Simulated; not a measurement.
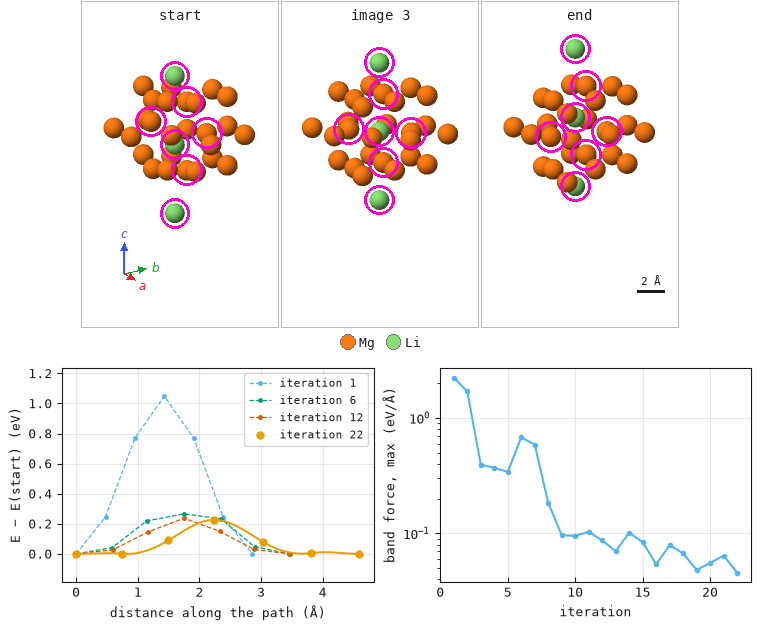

NEB run on Mg with an interstitial Li (13 atoms in the cell). Images are numbered from 0 (start) to 6 (end). The plot follows the band through its iterations. Style: spheres-only. Shown: the atoms within 5.2 Å of the middle of the path, slightly off an axis. The atoms that move most are ringed.

The calculation used an electronic-structure code, DFT PBE-D3(BJ), scalar-relativistic, plane waves, PAW. Set-up: plane-wave cutoff 420 eV; k-point mesh 4 × 3 × 4; Gaussian smearing 0.15 eV; 5 movable images; climbing image; force threshold 0.05 eV/Å; iteration limit 80; optimiser L-BFGS; starting path by straight interpolation.

### How did the profile develop, and is the result final?

The result is final at these settings. The band converged in 22 iterations. The largest component of the band force went from 2.2 to 0.046 eV/Å. The climbing image converged on the top of the path. A check of its curvatures found one unstable direction (−0.64 eV/Å²), as a transition state must have. The first iteration put the highest image at 1.048 eV. The barrier is about 0.227 eV in both directions, with image 3 at the top; the ends have nearly the same energy.

Limits of the set-up: the periodic images lie only 5.2 Å apart, so the values are limited by the cell's size.

The PBE-D3(BJ) path search behind this (13 atoms in its input) needed 8.4 min of wall time on 4 threads of AMD EPYC 9R45 (Zen 5), with a peak memory of 3.2 GiB. The command was `dft run input.yaml --threads 4 --pin off --max-ram 10240MiB --backend cpu --events-out ev --progress --plain --runs-dir out`. The host was shared, so the time is rough. The program was a development build.
